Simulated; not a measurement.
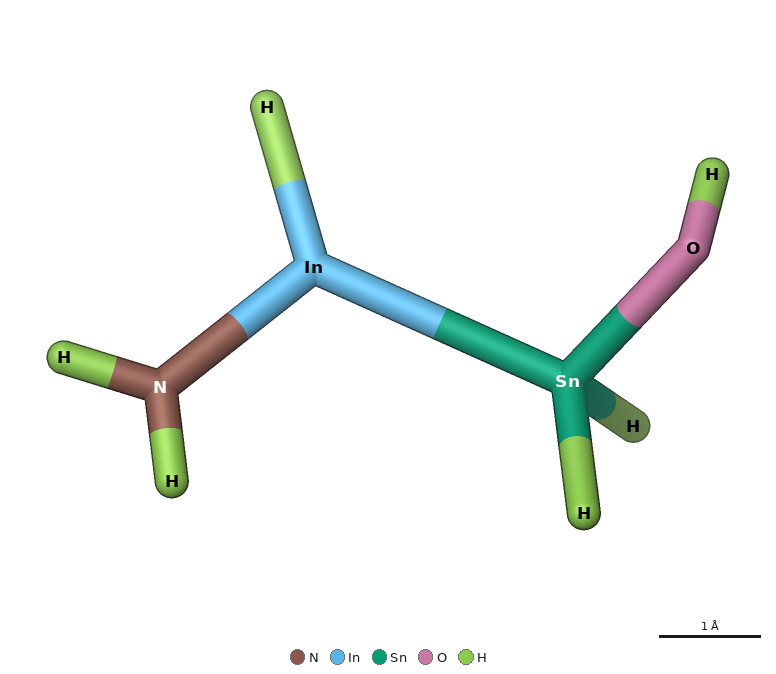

The structure as it stands in the input.

The calculation was set up as follows.

```yaml
crystal:
  periodic: [false, false, false]
  atoms:
    - {symbol: N, position_ang: [-2.054925, 1.471329, -0.666331]}
    - {symbol: In, position_ang: [-0.266890, 0.640823, -1.046274]}
    - {symbol: Sn, position_ang: [0.659069, -1.140087, 0.863038]}
    - {symbol: O, position_ang: [2.590724, -0.802818, 1.159205]}
    - {symbol: H, position_ang: [-2.486113, 2.169592, -1.249616]}
    - {symbol: H, position_ang: [-2.577107, 1.331543, 0.182348]}
    - {symbol: H, position_ang: [0.463599, 1.126245, -2.526037]}
    - {symbol: H, position_ang: [0.509192, -2.797665, 0.429783]}
    - {symbol: H, position_ang: [0.030017, -0.919704, 2.436706]}
    - {symbol: H, position_ang: [3.132444, -1.079268, 0.417189]}
basis:
  gaussian: {orbitals: def2-SVP}
hamiltonian: {xc: {name: revPBE}, dispersion: d4}
md: {timestep: 0.5 fs, n_steps: 20, ensemble: nvt_langevin, temperature: 300, initial_velocities: maxwell_boltzmann, friction: 0.01, seed: 307}
```

Command:

```sh
dft run in.yaml --threads 4 --pin off --events-out ev --progress --plain --max-ram 10444MiB
```

What the program printed (its end):

```
mean field -14638.41347724 eV, -537.9517730154 hartree, gradient 1.6e-5 eV, S^2 0.000000; 1 other end points of the search recorded, 0 dependent functions left out
the calculation of the forces begins
reference -14638.41354435 eV, -537.9517754817 hartree; 32, 32 occupied and 78, 78 virtual orbitals, 1270 factors
md step    20: t =    10.00 fs  T =   232.9 K  F+E_penalty+E_count = -14638.87650895 eV  E_kin = 0.301049 eV  (29 SCF iters, 3 dispersion substeps)
Total energy: -14638.87657607 eV, -537.9687915835 hartree
Atom 0 at    -2.062532     1.461463    -0.638203 Å, force     0.118243     0.269512    -0.654524 eV/Å
Atom 1 at    -0.271414     0.643639    -1.051167 Å, force     0.896047    -0.082623    -0.860746 eV/Å
Atom 2 at     0.661299    -1.142542     0.858978 Å, force    -0.069869    -0.087365     0.040658 eV/Å
Atom 3 at     2.622750    -0.823889     1.219603 Å, force    -0.096138     0.388068     0.841737 eV/Å
Atom 4 at    -2.427209     2.283191    -1.105280 Å, force    -0.141953     0.358312    -0.330375 eV/Å
Atom 5 at    -2.607781     1.279240     0.177243 Å, force    -0.542133    -0.306366     1.039256 eV/Å
Atom 6 at     0.580801     1.152133    -2.571523 Å, force    -0.362779    -0.083848     0.502714 eV/Å
Atom 7 at     0.705739    -2.857656     0.485077 Å, force    -0.346779     0.101474     0.187549 eV/Å
Atom 8 at    -0.095573    -0.558469     2.340638 Å, force     0.200275    -0.429900    -0.100950 eV/Å
Atom 9 at     3.150466    -0.965652     0.429371 Å, force     0.345086    -0.127265    -0.665320 eV/Å
Dipole moment:    -0.404611     0.072412    -0.225066 e Å
```

The calculation finished and met its thresholds.

Timing: the calculation behind this (10 atoms in its input) took 27 s of wall time on 4 threads of Arm Neoverse V1. The host was shared, so the time is rough. The program was a development build.
